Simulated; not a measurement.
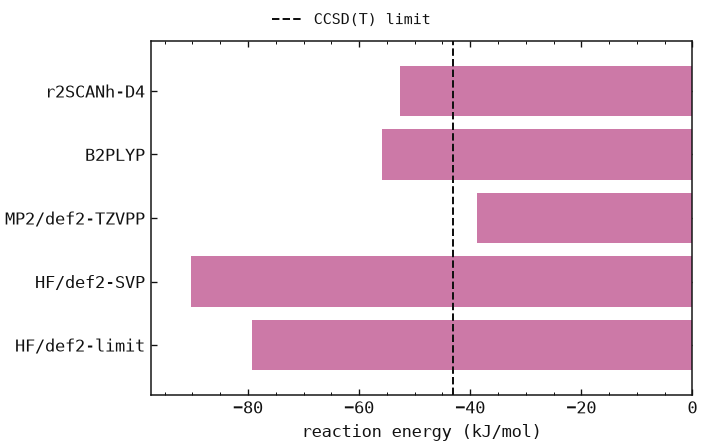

Electronic reaction energy of C₂H₇Sb (C[CH2][SbH2]) + H₂ ([H][H]) → SbH₃ ([SbH3]) + C₂H₆ (CC) (SMILES in brackets) at several levels (functionals in def2-TZVPP unless a basis is named), isolated molecules at PBE0-D4 triple-zeta geometries, minima by their frequencies, no zero-point or thermal terms. The line is frozen-core CCSD(T) at the basis limit (MP2 extrapolated from triple and quadruple zeta, plus CCSD(T) less MP2 in a smaller set). B2PLYP holds a correlation term that converges slowly with the basis, so part of the distance to the limit is basis error. No dispersion term is added to B2PLYP. The distance of MP2/def2-TZVPP and HF/def2-SVP to the limit includes basis error. Core potentials past Kr. The limit lies 6.2 kJ/mol from CCSD(T)/def2-TZVPP, so the line itself is uncertain by a part of that.

What range do the values span, the line included?

From −90.3 kJ/mol (HF/def2-SVP) to −38.8 kJ/mol (MP2/def2-TZVPP).

Which level comes closest to the line (CCSD(T) limit), and which misses most?

Closest MP2/def2-TZVPP (−38.8 kJ/mol), against −43.0 kJ/mol; farthest HF/def2-SVP (−90.3 kJ/mol).

Caveats: outer-core shells are correlated without core-valence functions, which makes the correlated values less sure; spin-orbit coupling is left out, and with Sb it can shift these values.
